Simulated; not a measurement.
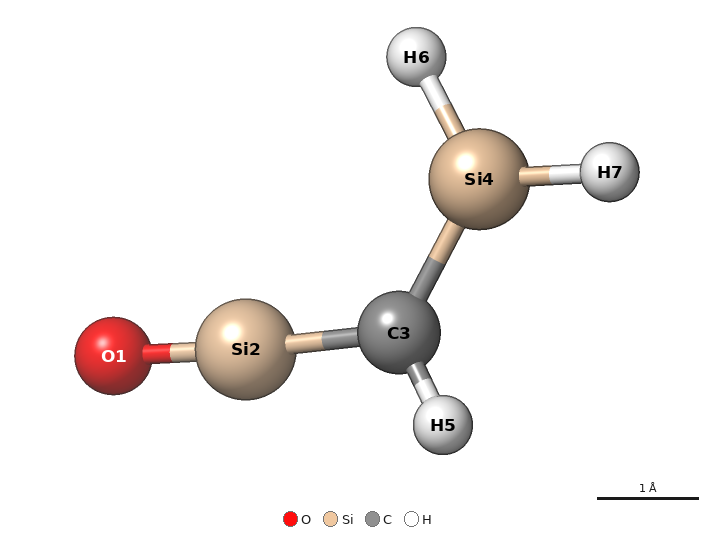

Orthographic view with a scale bar. State: charge +1, singlet. The computed structure is the end point of a PBE0-D4/def2-TZVP optimisation. No frequency run is at hand to confirm it as a minimum.

Reconstruct the coordinates (Å) as seen: x to the right, y up, z towards the viewer, origin at the mean of the atomic positions.

```xyz
7
CH3OSi2
O   -2.72  -0.88  -1.32
Si  -1.40  -0.82  -0.62
C    0.12  -0.65   0.17
Si   0.92   0.88   0.36
H    0.56  -1.57   0.55
H    0.30   2.10  -0.18
H    2.22   0.95   1.04
```

Cost: the PBE0-D4/def2-TZVP run behind this (7 atoms in its input) took 24 s of wall time on 2 threads of Arm Neoverse V1. The host was shared, so the time is rough. The program was a development build.
